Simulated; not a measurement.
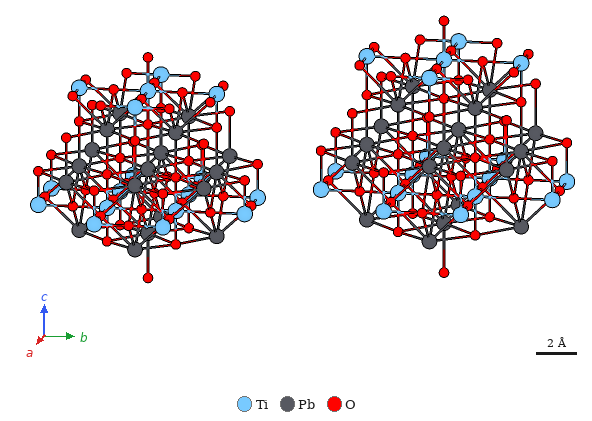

Two geometries of solid TiPb2O4 (a generated structure, set up in I4/mmm) (coarse preliminary run), drawn at one scale. One is the start of a relaxation, the other its converged end. A ball-and-stick model of the atoms within 5.8 Å of the atom that moves most (axes of the conventional cell (2 times the calculation's cell)), seen slightly off an axis. Lengths and directions refer to the drawn axes.

Level of theory: DFT PBE, scalar-relativistic, plane waves, PAW. Settings: plane-wave cutoff 420 eV; k-point mesh 8 × 8 × 8; occupations gaussian; smearing width 0.1 eV; no spin polarisation; cell and atoms relaxed; force threshold 0.05 eV/Å; at most 80 steps.

**Which geometry has the lower energy?**

The right one is the relaxed one. After 8 accepted moves (10 points after the start) the energy has fallen by 1159 meV per atom. The largest force component goes from 5.5 to 0.046 eV/Å. The pressure goes from 114.48 to 0.07 GPa. The SCF was repeated twice at an unchanged geometry on a basis and grid sized afresh for the cell, which shifted the energy by 74.0 meV per atom at most. The largest moves relative to the cell, 0.053 Å, are those of Pb atoms. Largest moves by element: Pb 0.053 Å, O 0.029 Å. Ti stays in place. Cell: a = b 3.510 → 3.936 Å (+12.1 %), c 11.386 → 12.998 Å (+14.2 %). Volume +43.5 %. Near-neighbour distances that change, for instance: Pb–Ti 2.981 → 3.391 Å, O–Pb 2.410 → 2.761 Å, O–Pb 2.483 → 2.784 Å, O–Ti 1.731 → 2.004 Å. The space group stays I4/mmm (No. 139). The run took 72 s on 2 threads of Arm Neoverse V2 (shared host), peak memory 0.5 GiB.
